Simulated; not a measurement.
# What Sn does to the states of an Ir surface

Sn on a (111) slab of Ir, 4 metal layers, one Sn atom per 2 × 2 cell, in a hollow between three metal atoms. Calculated with the PBE functional (a plane-wave cutoff of 420 eV and 12 × 12 × 1 k-points). Curves are smoothed (Gaussian, σ = 0.15 eV).

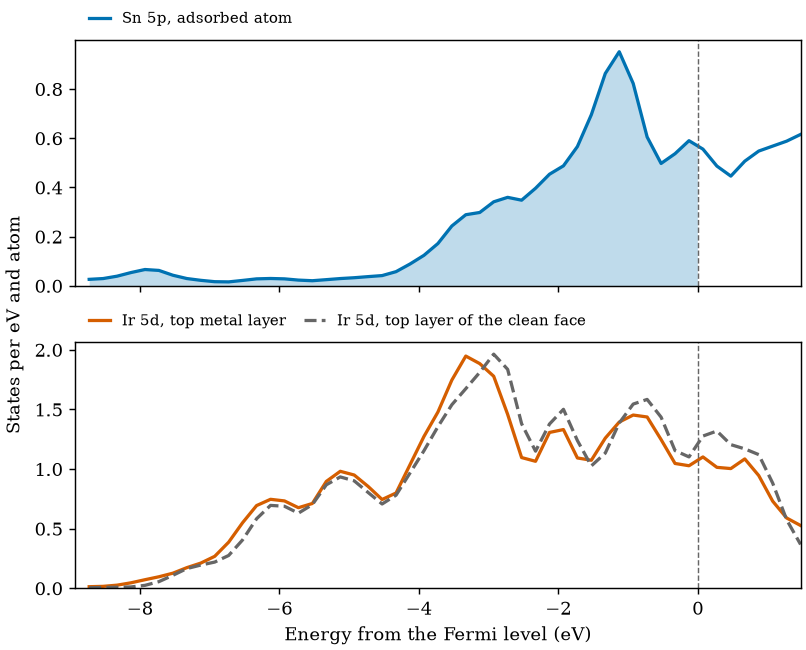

The filled Sn 5p states hold 2.1 electrons and peak at −1.1 eV. Counted from −8.7 eV up, the filled Ir 5d states of the top metal layer are centred at −3.2 eV, much as without Sn. The work function is 4.44 eV, against 5.48 eV for the clean face.

Spin–orbit coupling is left out; with Ir and Sn it would split and shift some states.

Run times and hardware (PBE, cutoff 420 eV), all on 1 × NVIDIA GB200 with 8 threads of Arm Neoverse V2, shared host:

| run | formula | atoms | k-mesh | wall time |
| --- | --- | --- | --- | --- |
| relaxation of atoms and DOS | Ir | 4 | 18×18×1 | 4.2 s |
| SCF, states at listed k-points and DOS | SnIr16 | 17 | 12×12×1 | 9.6 s |
